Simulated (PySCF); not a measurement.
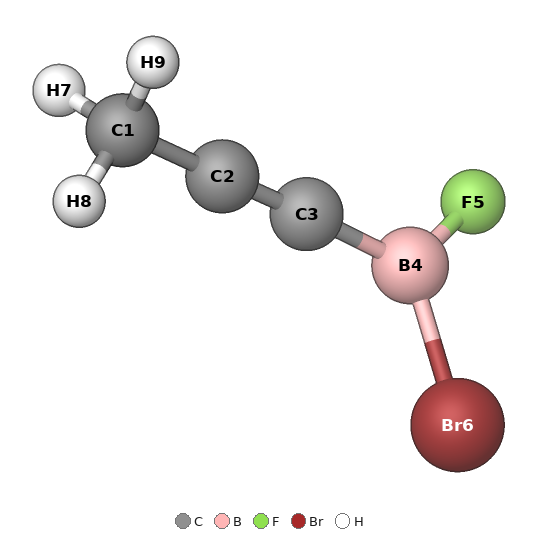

The geometry was computed by an optimisation with GFN2-xTB. No frequency run is at hand to confirm it as a minimum. Properties computed with delta-SCF UKS SCAN, pcX-2 on the ionised atom, pcseg-1 elsewhere, spin-free X2C (PySCF 2.14.0).

Give the core-electron binding energies (to vacuum) of C1 1s, C2 1s, C3 1s, B4 1s, F5 1s.

| atom | level | binding energy (eV) |
| --- | --- | --- |
| C1 | 1s | 292.1 |
| C2 | 1s | 291.0 |
| C3 | 1s | 290.2 |
| B4 | 1s | 198.5 |
| F5 | 1s | 693.1 |

The geometry is semi-empirical. Around B, Br such bond lengths and angles can be off by a tenth of an ångström or more and by several degrees, and values that hang on the shape move with them.

Timing: the PySCF run behind this (9 atoms in its input) needed 71 s on one thread of Arm Neoverse N1, with a peak memory of 0.64 GiB. The host was shared, so the time is rough.
